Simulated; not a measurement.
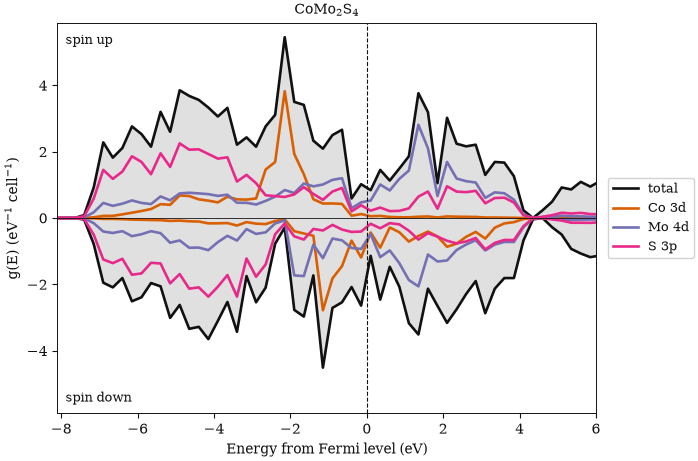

Density of states. Energies are counted from the Fermi level. The partial curves are projected on Löwdin-orthogonalised atomic shells. Spin-down states are drawn negative.

Calculation on CoMo₂S₄, space group P1, 7 atoms in the cell.

Level of theory: DFT with r2SCAN, PAW plane waves, spin-polarised, 6×3×4 k mesh, 500 eV cutoff.

> Metal or insulator, and how many states lie at the Fermi level?

It is a metal. The density of states at the Fermi level is about 2.8 per eV and cell (mean within 0.25 eV), or 0.4 per atom.

> What carries the states at the Fermi level?

By projected weight, the states within 0.3 eV of the Fermi level are Mo 4d (45 %), Co 3d (35 %) and S 3p (20 %).

> Where is the centre of the Co 3d band?

Over the range shown, the centre of the Co 3d weight lies 1.4 eV below the Fermi level, and about 75 % of the shell is filled.

> Is the cell magnetic? Give the net moment.

The two spin channels differ: the cell has a net moment of 1.9 μB, with spin up in the majority.

> How spin-polarised are the states at the Fermi level?

At the Fermi level spin up gives about 0.93 and spin down about 1.9 states per eV, a polarisation (up − down)/(up + down) of about −0.3.

The cell is at −6 GPa in this functional.

The run behind this (7 atoms in its input) took 2.2 min on one thread (processor not recorded). The program was a development build.
